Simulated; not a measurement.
Hf2Pd2Se2Br2O3

```yaml
crystal:
  lattice:
    - [5.51215, -0.14343, -0.01931]
    - [1.53884, 5.31974, -0.02889]
    - [1.31999, 1.85649, 8.19579]
  atoms:
    - { symbol: Hf, position: [0.23397, 0.65528, 0.02222] }
    - { symbol: Hf, position: [0.76603, 0.34472, 0.97778] }
    - { symbol: Pd, position: [0.00000, 0.50000, 0.50000] }
    - { symbol: Pd, position: [0.00000, 0.00000, 0.50000] }
    - { symbol: Se, position: [0.02603, 0.33458, 0.25174] }
    - { symbol: Se, position: [0.97397, 0.66542, 0.74826] }
    - { symbol: Br, position: [0.50000, 0.50000, 0.50000] }
    - { symbol: Br, position: [0.50000, 0.00000, 0.50000] }
    - { symbol: O, position: [0.44088, 0.35234, 0.92289] }
    - { symbol: O, position: [0.55912, 0.64766, 0.07711] }
    - { symbol: O, position: [0.00000, 0.00000, 0.00000] }
```

Space group P-1; a generated structure, not necessarily the stable one; changed on purpose from its base cell (volume × 0.97, shape and atoms relaxed).

These are results of DFT PBE, scalar-relativistic, plane waves, PAW, not measurements.

Core electrons are frozen (PAW), and the valence fields are smoothed inside the atomic spheres.

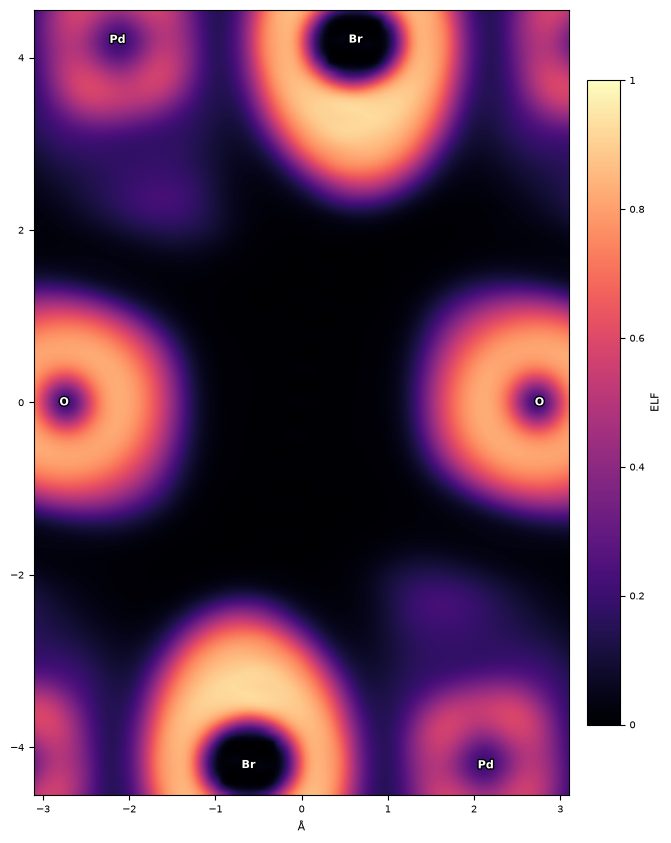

Figure 1. Electron localisation function on the (010) plane of the conventional cell.

Q: What does the map show?

A:
- The section cuts through Pd, Br and O sites.
- Pd–Br (2.76 Å): the ELF is about 0.25 at the midpoint and 0.15 at its lowest between the atoms.
- The features right at Pd lie inside the PAW spheres, where the map follows smoothed inner orbitals and isn't to be read closely.

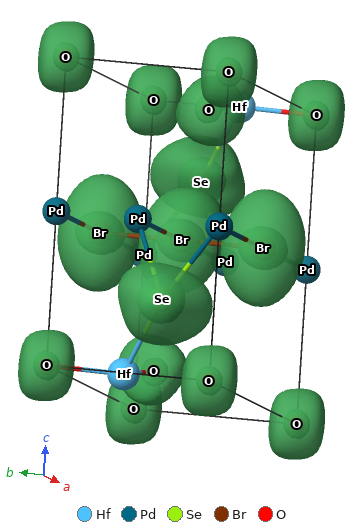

Figure 2. Isosurface of the electron localisation function at 0.7 (green), seen at an oblique angle. Core shells and regions of very low density are left out. Sticks mark near contacts.

Q: What do the ELF domains correspond to?

A: The surface consists of two regions wrapped around Br (the valence shell of each), three regions wrapped around O (the valence shell of each) and two regions wrapped around Se (the valence shell of each), counted in one cell of 11 atoms. Regions shared between cells count once. Profiles from the grid: Hf–O (1.91 Å): the ELF peaks at about 0.80 in the valence shell of O, 0.5 Å from its nucleus, and drops to about 0.25 between the two atoms (no localised pair shows between them). Pd–Se (2.45 Å): the ELF is about 0.35 at the midpoint.

Q: Metal or insulator at this level of theory?

A: It is gapless in this calculation (a metal or semimetal); semilocal functionals without U, or without the true magnetic order, often close the gap of such compounds.

The PBE fixed-volume relaxation behind this (11 atoms in its input) needed 9.8 min on 2 threads of Arm Neoverse V1, with a peak memory of 1.4 GiB. Launch command: `dft run input.yaml --threads 2 --pin off --max-ram 5120MiB --backend cpu --events-out ev --progress --plain --runs-dir out`. The host was shared with other jobs. The program was a development build.
